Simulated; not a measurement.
# Electron–phonon scattering in AlVZn in the AlB2 type

Question: is the lattice of AlVZn in the AlB2 type stable, and if so, what are its coupling constant and resistivity?

Main program and level: unnamed code; DFT PBE, scalar-relativistic, plane waves, PAW; PAW set soft_1.

The structure was built from a prototype and need not be the compound's stable phase.

## 1. The structure

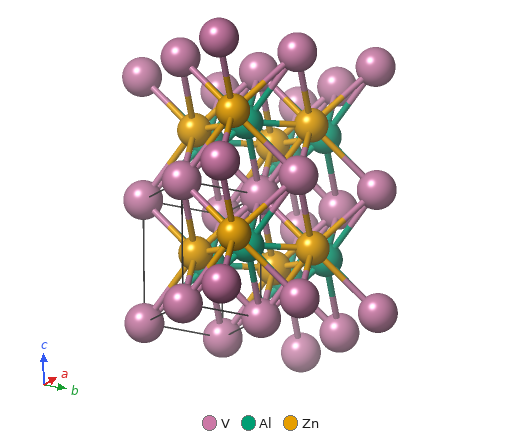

The cell as given, slightly off an axis (vanadium pink, aluminium teal, zinc orange). 2×2×2 cells are drawn. Some periodic images of atoms are drawn too.

## 2. A first look on a coarse mesh

A single point on a coarse mesh shows the starting pressure, whether the crystal is a metal and what a step costs.

Input file input.yaml:

```yaml
crystal:
  lattice:
    - [3.68508, 0.0, 0.0]
    - [-1.84254, 3.19138, 0.0]
    - [0.0, 0.0, 3.86934]
  atoms:
    - { symbol: V, position: [0.0, 0.0, 0.0] }
    - { symbol: Al, position: [0.33333333, 0.66666667, 0.5] }
    - { symbol: Zn, position: [0.66666667, 0.33333333, 0.5] }
kpoints:
  mp_grid: { grid: [6, 6, 6] }
hamiltonian:
  xc: pbe
  pseudopotentials: { kind: paw, paw: { folder: soft_1 } }
scf:
  occupations: { method: gaussian, width: 0.1 }
output:
  forces: true
  stress: true
  eigenvalues: true
```

Command:

```
$ dft run input.yaml --threads 4 --pin off --max-ram 12288MiB --backend cpu --events-out ev --progress --plain --runs-dir out
```

Numbers of over 12 decimals in the logs are rounded to 6 here.

Log:

```text
[the first part of the log is left out]
E sigma→0 (E₀):  -6766.920634 eV
Entropy (-TS):   -0.008150 eV (-2.717 meV/atom)
Fermi energy:    11.207196 eV
--- Per-component energies (eV) ---
  E_band       = -157.596967
  E_kinetic    = 469.801549
  E_local      = -3234.140551  (includes V_loc(G=0)·N_el)
  E_nonlocal   = 906.679987
  E_hartree    = 1279.745691
  E_xc         = -232.665716
  E_vxc        = -227.547662  (∫ρ·V_xc dr)
  E_paw        = -3490.172261  (= ΣΔE_a)
  E_vpaw       = -631.893152  (= ΣTr[D̂ρ^β])
  E_aug_tail   = 0.000758  (compensation charges beyond the density's cutoff)
  E_ewald      = -2466.166016
  E_smearing   = -0.008150  (= −TS)
  E_closure    = 0.000000  (closes the sum)
  Σ components = -6766.924709   (vs F -6766.924709, Δ=0.00e0)
--- Forces (eV/Å), atoms counted from 1 ---
  atom   1  V      0.00000000    -0.00000000     0.00000000
  atom   2  Al     0.00000000    -0.00000000     0.00000000
  atom   3  Zn     0.00000000     0.00000000     0.00000000
  max |Σ_I F_I| component: 4.63e-17 eV/Å
--- Stress (GPa, compression-positive) ---
       26.884676       0.000000       0.000000
        0.000000      26.884676       0.000000
        0.000000       0.000000     -22.661892
  P = ⅓ Tr σ = 10.3692 GPa (103.692 kbar)
--- Band table (eV; the first three rows and the last of 28) ---
  k-point 0: bands = ["-53.2761", "-27.1258", "-27.0801", "-27.0801", "1.0587", "2.7117", "2.7117", "3.2620", "3.2620", "3.2851", "10.0668", "10.5329", "10.5329", "10.9550", "11.5438", "11.5438", "15.3773", "15.3773"]
  k-point 1: bands = ["-53.2760", "-27.1286", "-27.0799", "-27.0799", "1.2524", "2.7078", "2.7078", "3.2523", "3.2523", "3.3623", "8.7950", "10.6522", "10.6522", "11.2397", "11.3874", "11.3874", "15.2832", "15.2832"]
  k-point 2: bands = ["-53.2758", "-27.1341", "-27.0796", "-27.0796", "1.6870", "2.7005", "2.7005", "3.2324", "3.2324", "3.6497", "6.9095", "10.9018", "10.9018", "11.1474", "11.1474", "11.5551", "14.9123", "14.9123"]
  k-point 27: bands = ["-53.2739", "-27.1324", "-27.0958", "-27.0956", "2.6520", "2.8184", "3.0968", "3.1172", "3.2635", "6.1588", "6.5949", "8.2046", "9.5020", "9.6134", "11.9468", "13.0192", "13.0390", "13.2709"]
```

The job ended after 6.1 s (4 threads of AMD EPYC 9R14 (Zen 4), shared host; peak memory 0.49 GiB).

This run has no spin polarisation, although V can carry a moment.

Numbers from this step:

* pressure: 10.37 GPa
* volume per atom: 15.17 Å³/atom
* metallic on mesh: yes
* gap on the k-mesh: 0 eV

The start is at 10 GPa on this mesh and has no gap.

## 3. Rough relaxation

The start is far from rest, so a relaxation with loose thresholds does the first part.

Changes to input.yaml since step 2:

```diff
@@ -20 +20,6 @@
   eigenvalues: true
+relax:
+  adjacent_minimum: "off"
+  f_tol: 0.05
+  max_steps: 80
+  cell: { stress_tol: 0.5 }
```

Log:

```text
[...]
Crystal: 3 atoms, lattice volume = 45.505 Å³
Basis set: ecut = 420 eV, 877 PW (Γ), exchange–correlation on 50×50×54 points (8 copies of the dense FFT grid, shifted against one another)
Bands: 18, of which v1, the nominal top of the filled ones, is band 14 counted from 1 (13 counted from 0)
Symmetry: 12 space group operations
[...]
k-points: 28 of 216 (time reversal used)
[...]
SCF iter   1: F=—  HF=-6767.638434 eV  |F-HF|=—  |Δ(HF+E_count)|=         —  Δρ=9.21e-2  dr2=2.78e0  ethr=3.10e-3  ⟨swp⟩=5.1  Hψ=2548  notcnv=0
[...]
SCF iter   8: F=-6766.924709 eV  HF=-6766.924709 eV  |F-HF|=5.43e-8  |Δ(HF+E_count)|=   1.19e-7  Δρ=1.68e-5  dr2=8.15e-8  ethr=3.57e-10  ⟨swp⟩=5.5  Hψ=2165  notcnv=0
SCF 1 converged in 8 iterations: F = -6766.924709 eV  dr2 = 8.15e-8
[...]
relax step   1: F+E_penalty+E_count = -6766.92470877 eV  Δ(F+E_penalty+E_count) = +0.000e0 eV  max|allowed force component| = 1.388e-16 eV/Å  Δτ_max = 0.0000 Å  P = +10.369 GPa  Ω = 45.505 Å³  (8 SCF iters, dr2 threshold 1.00e-7 eV, accepted)
Crystal: 3 atoms, lattice volume = 45.923 Å³
Basis set: ecut = 420 eV, 889 PW (Γ), exchange–correlation on 50×50×54 points (8 copies of the dense FFT grid, shifted against one another)
[...]
iter 1 solved again at ethr=9.66e-5 eV; its pass at ethr=3.10e-3 eV (dr2=2.70e-2 eV) is discarded
[...]
SCF iter   6: F=-6767.591058 eV  HF=-6767.591058 eV  |F-HF|=5.87e-8  |Δ(HF+E_count)|=   1.21e-6  Δρ=1.52e-5  dr2=8.38e-8  ethr=1.07e-9  ⟨swp⟩=7.0  Hψ=2596  notcnv=0
SCF 2 converged in 6 iterations: F = -6767.591058 eV  dr2 = 8.38e-8
relax step   2: F+E_penalty+E_count = -6767.59105811 eV  Δ(F+E_penalty+E_count) = -6.663e-1 eV  max|allowed force component| = 1.234e-17 eV/Å  Δτ_max = 0.0000 Å  P = +4.963 GPa  Ω = 45.923 Å³  energy of the carried Pulay correction = -1.656e-4 eV  (6 SCF iters, dr2 threshold 3.00e-7 eV, accepted)
Crystal: 3 atoms, lattice volume = 45.654 Å³
Basis set: ecut = 420 eV, 887 PW (Γ), exchange–correlation on 50×50×54 points (8 copies of the dense FFT grid, shifted against one another)
[...]
SCF iter   6: F=-6768.042190 eV  HF=-6768.042190 eV  |F-HF|=1.03e-7  |Δ(HF+E_count)|=   9.96e-7  Δρ=1.26e-5  dr2=8.72e-8  ethr=1.07e-9  ⟨swp⟩=7.4  Hψ=2679  notcnv=0
SCF 3 converged in 6 iterations: F = -6768.042190 eV  dr2 = 8.72e-8
relax step   3: F+E_penalty+E_count = -6768.04218970 eV  Δ(F+E_penalty+E_count) = -4.511e-1 eV  max|allowed force component| = 5.551e-17 eV/Å  Δτ_max = 0.0000 Å  P = +2.271 GPa  Ω = 45.654 Å³  energy of the carried Pulay correction = -3.368e-5 eV  (6 SCF iters, dr2 threshold 3.00e-7 eV, accepted)
[... from here on, the SCF cycles and remarks between the steps are left out ...]
relax step   4: F+E_penalty+E_count = -6768.38642146 eV  Δ(F+E_penalty+E_count) = -3.442e-1 eV  max|allowed force component| = 1.295e-16 eV/Å  Δτ_max = 0.0000 Å  P = +1.365 GPa  Ω = 44.885 Å³  energy of the carried Pulay correction = +3.196e-4 eV  (6 SCF iters, dr2 threshold 3.00e-7 eV, accepted)
relax step   5: F+E_penalty+E_count = -6768.69448744 eV  Δ(F+E_penalty+E_count) = -3.081e-1 eV  max|allowed force component| = 1.326e-16 eV/Å  Δτ_max = 0.0000 Å  P = +1.327 GPa  Ω = 43.871 Å³  energy of the carried Pulay correction = +7.900e-4 eV  (6 SCF iters, dr2 threshold 3.00e-7 eV, accepted)
relax step   6: F+E_penalty+E_count = -6768.91714675 eV  Δ(F+E_penalty+E_count) = -2.227e-1 eV  max|allowed force component| = 1.295e-16 eV/Å  Δτ_max = 0.0000 Å  P = +2.144 GPa  Ω = 42.827 Å³  energy of the carried Pulay correction = +1.284e-3 eV  (6 SCF iters, dr2 threshold 3.00e-7 eV, accepted)
relax step   7: F+E_penalty+E_count = -6769.02342975 eV  Δ(F+E_penalty+E_count) = -1.063e-1 eV  max|allowed force component| = 4.472e-17 eV/Å  Δτ_max = 0.0000 Å  P = +2.298 GPa  Ω = 42.227 Å³  energy of the carried Pulay correction = +1.581e-3 eV  (6 SCF iters, dr2 threshold 3.00e-7 eV, accepted)
relax step   8: F+E_penalty+E_count = -6769.02725435 eV  Δ(F+E_penalty+E_count) = -3.825e-3 eV  max|allowed force component| = 7.247e-17 eV/Å  Δτ_max = 0.0000 Å  P = -0.826 GPa  Ω = 43.183 Å³  energy of the carried Pulay correction = +1.134e-3 eV  (6 SCF iters, dr2 threshold 3.00e-7 eV, accepted)
relax step   9: F+E_penalty+E_count = -6769.02805511 eV  Δ(F+E_penalty+E_count) = -8.008e-4 eV  max|allowed force component| = 7.633e-17 eV/Å  Δτ_max = 0.0000 Å  P = +0.023 GPa  Ω = 42.914 Å³  energy of the carried Pulay correction = +1.259e-3 eV  (6 SCF iters, dr2 threshold 3.00e-7 eV, accepted)
relax step  10: F+E_penalty+E_count = -6769.05411345 eV  Δ(F+E_penalty+E_count) = -2.606e-2 eV  max|allowed force component| = 7.633e-17 eV/Å  Δτ_max = 0.0000 Å  P = +1.036 GPa  Ω = 42.914 Å³  stress off target by 1.53e0 GPa  SCF on the basis re-selected at this cell (its energy is not comparable with the rows above)  (7 SCF iters)
relax step  11: F+E_penalty+E_count = -6769.05612192 eV  Δ(F+E_penalty+E_count) = -2.008e-3 eV  max|allowed force component| = 4.318e-17 eV/Å  Δτ_max = 0.0000 Å  P = +0.125 GPa  Ω = 43.208 Å³  energy of the carried Pulay correction = -1.864e-4 eV  (6 SCF iters, dr2 threshold 3.00e-7 eV, accepted)
[...]
SCF iter   6: F=-6769.056292 eV  HF=-6769.056292 eV  |F-HF|=9.09e-13  |Δ(HF+E_count)|=  1.36e-11  Δρ=5.99e-8  dr2=9.01e-13  ethr=1.00e-12  ⟨swp⟩=1.3  Hψ=1172  notcnv=0
SCF 12 converged in 6 iterations: F = -6769.056292 eV  dr2 = 9.01e-13
relax step  12: F+E_penalty+E_count = -6769.05629232 eV  Δ(F+E_penalty+E_count) = -1.704e-4 eV  max|allowed force component| = 4.009e-17 eV/Å  Δτ_max = 0.0000 Å  P = +0.125 GPa  Ω = 43.208 Å³  stress off target by 1.50e-1 GPa  SCF on the basis re-selected at this cell (its energy is not comparable with the rows above)  (6 SCF iters)
[...]
SCF converged after 6 iterations
Free energy (F): -6769.056292 eV
[...]
Internal energy: -6769.031991 eV  (E = F + TS)
E sigma→0 (E₀):  -6769.044142 eV
Entropy (-TS):   -0.024301 eV (-8.100 meV/atom)
Fermi energy:    12.097320 eV
[...]
--- Stress (GPa, compression-positive) ---
        0.149773      -0.000000      -0.000000
        0.000000       0.149773       0.000000
       -0.000000       0.000000       0.076922
  P = ⅓ Tr σ = 0.1255 GPa (1.255 kbar)
--- Band table (eV; the first three rows and the last of 28) ---
  k-point 0: bands = [... 10 lower, 9.6712, 9.6712, 10.7067, 13.2358, 13.5408, 13.5408, 14.0590, 14.0590]
  k-point 1: bands = [... 10 lower, 10.1294, 10.1294, 11.0891, 12.2845, 12.2845, 13.6401, 15.6533, 15.6533]
  k-point 2: bands = [... 10 lower, 10.2640, 11.2038, 11.2038, 11.3246, 11.3246, 14.5641, 15.2574, 15.7223]
  k-point 27: bands = [... 10 lower, 8.5534, 9.7655, 10.3595, 10.9969, 12.6400, 13.2523, 13.6410, 14.3956]
--- Relaxed structure (10 steps of the walk, 10 accepted, 2 SCFs on fresh bases) ---
  F+E_penalty+E_count = -6769.05629232 eV   max|allowed force component| = 4.009e-17 eV/Å   (the final SCF, on the basis selected at the relaxed cell)
  cell:  # Å, volume = 43.2076 Å³
    - [4.257824, 0.0, 0.0]
    - [-2.128912, 3.687384, 0.0]
    - [0.0, 0.0, 2.752039]
  atoms:
    - { symbol: V, position: [0, 0, 0.0] }
    - { symbol: Al, position: [0.333333, 0.666667, 0.500000] }
    - { symbol: Zn, position: [0.666667, 0.333333, 0.500000] }
```

Elapsed: 6.8 s, on 4 threads; peak memory 0.52 GiB.

The steps of the relaxation:

```csv
step,energy less that of the first step (eV),largest force component (eV/Å),pressure (GPa),volume (Å³)
1,0.0000,0.0000,10.37,45.51
2,-0.6663,0.0000,4.96,45.92
3,-1.1175,0.0000,2.27,45.65
4,-1.4617,0.0000,1.36,44.89
5,-1.7698,0.0000,1.33,43.87
6,-1.9924,0.0000,2.14,42.83
7,-2.0987,0.0000,2.30,42.23
8,-2.1025,0.0000,-0.83,43.18
9,-2.1033,0.0000,0.02,42.91
10*,-2.1294,0.0000,1.04,42.91
11,-2.1314,0.0000,0.12,43.21
12*,-2.1316,0.0000,0.13,43.21
```

Relaxation steps marked * repeat the geometry before them on a plane-wave basis chosen anew for their cell, so energy and pressure can jump there.

Forces are held to the 12 operations that the run works with; a distortion that breaks them can't arise in this run.

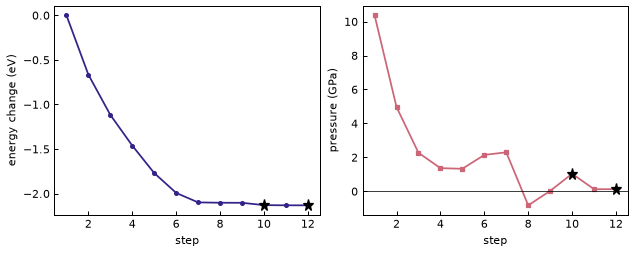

Energy and pressure along the relaxation. Stars mark steps on a basis chosen anew.

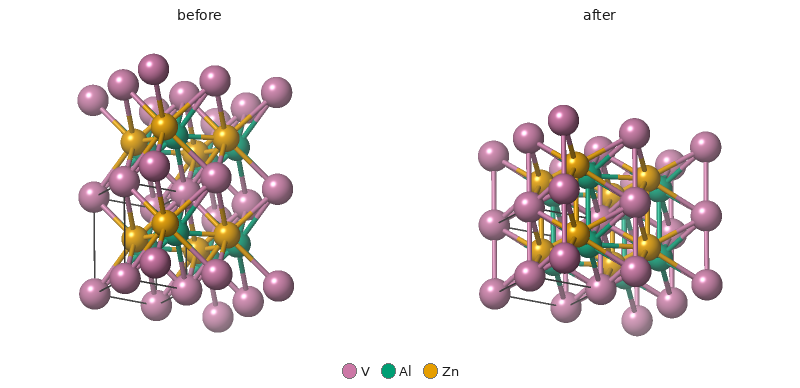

Before and after, at one scale.

```csv
cell as run,before,after,change
a (Å),3.685,4.258,+15.5 %
b (Å),3.685,4.258,+15.5 %
c (Å),3.869,2.752,-28.9 %
volume (Å³/atom),15.17,14.40,-5.0 %
```

Final coordinates:

```cif
data_structure
_symmetry_space_group_name_H-M 'P 1'
_symmetry_Int_Tables_number 1
_cell_length_a 4.2578
_cell_length_b 4.2578
_cell_length_c 2.7520
_cell_angle_alpha 90.000
_cell_angle_beta 90.000
_cell_angle_gamma 120.000
_cell_volume 43.21
loop_
_atom_site_label
_atom_site_type_symbol
_atom_site_fract_x
_atom_site_fract_y
_atom_site_fract_z
_atom_site_occupancy
V1 V 0.00000 0.00000 0.00000 1
Al2 Al 0.33333 0.66667 0.50000 1
Zn3 Zn 0.66667 0.33333 0.50000 1
```

This step gave:

```
pressure        : 0.1255 GPa
volume per atom : 14.40 Å³/atom
```

The largest force is now zero by symmetry and the largest stress component 0.15 GPa.

## 4. Relaxing cell and atoms

Lattice constant and positions set the bands and the force constants, so the cell is relaxed first.

input.yaml, the sections that differ from step 3:

```yaml
crystal:
  lattice:
    - [4.2578244295, 0.0, 0.0]
    - [-2.1289122148, 3.6873841208, 0.0]
    - [0.0, 0.0, 2.7520385378]
  atoms:
    - { symbol: V, position: [0.0, 0.0, 0.0] }
    - { symbol: Al, position: [0.3333333333, 0.6666666667, 0.5] }
    - { symbol: Zn, position: [0.6666666667, 0.3333333333, 0.5] }
kpoints:
  mp_grid: { grid: [9, 9, 10] }
relax:
  adjacent_minimum: "off"
  f_tol: 0.005
  max_steps: 80
  cell: { stress_tol: 0.05 }
# hamiltonian, scf, output: as in step 3
```

Log:

```text
[the first part of the log is left out]
  E_vxc        = -227.250808  (∫ρ·V_xc dr)
  E_paw        = -3490.270668  (= ΣΔE_a)
  E_vpaw       = -631.943392  (= ΣTr[D̂ρ^β])
  E_aug_tail   = 0.000833  (compensation charges beyond the density's cutoff)
  E_ewald      = -2489.769377
  E_smearing   = -0.019735  (= −TS)
  E_closure    = -0.000000  (closes the sum)
  Σ components = -6769.068365   (vs F -6769.068365, Δ=0.00e0)
[...]
--- Stress (GPa, compression-positive) ---
        0.028074       0.000000      -0.000000
        0.000000       0.028074       0.000000
       -0.000000       0.000000       0.017983
  P = ⅓ Tr σ = 0.0247 GPa (0.247 kbar)
--- Band table (eV; the first three rows and the last of 72) ---
[...]
--- Relaxed structure (3 steps of the walk, 3 accepted, 1 SCFs on fresh bases) ---
[...]
cell:  # Å, volume = 43.2130 Å³
    - [4.252821, 2.8833564534551375e-11, 0.0]
    - [-2.126410, 3.683051, 0.0]
    - [0.0, 0.0, 2.758860]
  atoms:
    - { symbol: V, position: [0, 0, 0.0] }
    - { symbol: Al, position: [0.333333, 0.666667, 0.5] }
    - { symbol: Zn, position: [0.666667, 0.333333, 0.5] }
```

Elapsed: 4.3 s, on 4 threads; peak memory 0.56 GiB.

Step by step:

```csv
step,energy less that of the first step (eV),largest force component (eV/Å),pressure (GPa),volume (Å³)
1,0.0000,0.0000,0.03,43.21
2,-0.0002,0.0000,-0.09,43.25
3,-0.0002,0.0000,0.02,43.21
4,-0.0002,0.0000,0.02,43.21
```

The log counts 1 steps on a newly chosen plane-wave basis, not all of them marked here; energy and pressure can jump at such steps.

```csv
"conventional cell, symmetrised",before,after,change
a (Å),4.258,4.253,-0.1 %
b (Å),4.258,4.253,-0.1 %
c (Å),2.752,2.759,+0.2 %
volume (Å³/atom),14.40,14.40,+0.0 %
```

Final coordinates:

```xyz
3
Lattice="4.2528 0.0000 0.0000 -2.1264 3.6831 0.0000 0.0000 0.0000 2.7589" Properties=species:S:1:pos:R:3 pbc="T T T"
V     0.0000    0.0000    0.0000
Al    0.0000    2.4554    1.3794
Zn    2.1264    1.2277    1.3794
```

Numbers from this step:

```
pressure : 0.02471 GPa
```

The largest force is now zero by symmetry and the largest stress component 0.028 GPa.

## 5. Tight relaxation

No force is left; the cell is relaxed once more with another smearing and tight thresholds.

input.yaml, the sections that differ from step 4:

```yaml
crystal:
  lattice:
    - [4.252820783, 0.0, 0.0]
    - [-2.1264103915, 3.6830508358, 0.0]
    - [0.0, 0.0, 2.7588602351]
  atoms:
    - { symbol: V, position: [0.0, 0.0, 0.0] }
    - { symbol: Al, position: [0.3333333333, 0.6666666667, 0.5] }
    - { symbol: Zn, position: [0.6666666667, 0.3333333333, 0.5] }
kpoints:
  mp_grid: { grid: [9, 9, 9] }
scf:
  occupations: { method: methfessel_paxton, width: 0.2 }
relax:
  adjacent_minimum: "off"
  f_tol: 0.001
  max_steps: 60
  cell: { stress_tol: 0.01 }
# hamiltonian, output: as in step 4
```

Log:

```text
[the first part of the log is left out]
  E_vxc        = -227.256288  (∫ρ·V_xc dr)
  E_paw        = -3490.284558  (= ΣΔE_a)
  E_vpaw       = -631.968909  (= ΣTr[D̂ρ^β])
  E_aug_tail   = 0.000862  (compensation charges beyond the density's cutoff)
  E_ewald      = -2489.869480
  E_smearing   = -0.004187  (= −TS)
  E_closure    = -0.000000  (closes the sum)
  Σ components = -6769.063243   (vs F -6769.063243, Δ=0.00e0)
[...]
--- Stress (GPa, compression-positive) ---
       -0.000027      -0.000000       0.000000
        0.000000      -0.000027       0.000000
        0.000000       0.000000       0.000042
  P = ⅓ Tr σ = -0.0000 GPa (-0.000 kbar)
--- Band table (eV; the first three rows and the last of 60) ---
[...]
--- Relaxed structure (3 steps of the walk, 3 accepted, 1 SCFs on fresh bases) ---
[...]
cell:  # Å, volume = 43.2024 Å³
    - [4.253586, 0.0, 0.0]
    - [-2.126793, 3.683713, 0.0]
    - [0.0, 0.0, 2.757189]
  atoms:
    - { symbol: V, position: [0, 0, 0.0] }
    - { symbol: Al, position: [0.333333, 0.666667, 0.500000] }
    - { symbol: Zn, position: [0.666667, 0.333333, 0.500000] }
```

The job ended after 3.6 s (4 threads; peak memory 0.57 GiB; 13 s of CPU time).

Little changed from the start: no atom moved by 0.005 Å and no cell edge by 0.1 %.

Numbers from this step:

* pressure: -3.67e-6 GPa

The largest force is now zero by symmetry and the largest stress component 4.2e-5 GPa, small enough for phonons.

[end of part 1 of 3]

[Logs are printed without paths, hosts, clocks, repeated set-up lines and the standing remarks that a program may print on its own settings, such as how far it seeks lower states.]

[Hosts, paths, dates, database ids (printed as entryN), source tags and the programs' standing remarks are cut or masked in the printed files.]
